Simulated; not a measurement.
# Relaxation around Mo on the Ga site in GaN

Mo on the Ga site in GaN, a crystal with space group F4̄3m: charge state −1, in a supercell of 54 atoms whose total spin moment was set to 4 μB. The atoms were relaxed with r²SCAN.

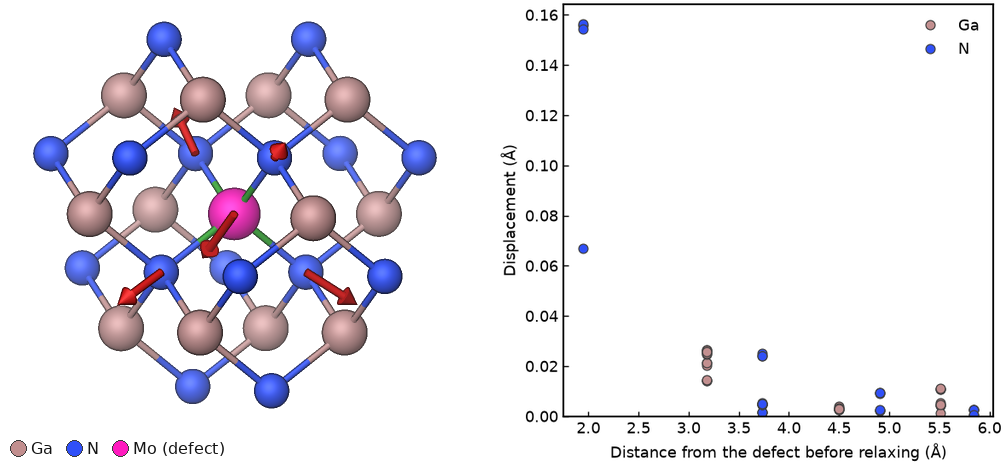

Left: the surroundings of the defect before relaxing, with arrows 8 times as long as the displacements. Right: how far each other atom moves.

The nearest neighbours of the Mo atom are four N. Their distance from it grows from 1.95 to 2.09 Å on average. They don't all do so alike: afterwards they lie between 2.05 and 2.21 Å away. Mo itself leaves the site's centre by 0.19 Å. The largest displacement of another atom is 0.16 Å; beyond 4.8 Å, half the shortest distance between a defect and its periodic image, no atom moves by more than 0.02 Å.

The run (relaxation of atoms, r2SCAN, spin-polarised, Ga26MoN27, 54 atoms, charge -1, k-mesh 2×2×2, cutoff 500 eV) took 6.3 min on 8 threads of Arm Neoverse V2, shared host.
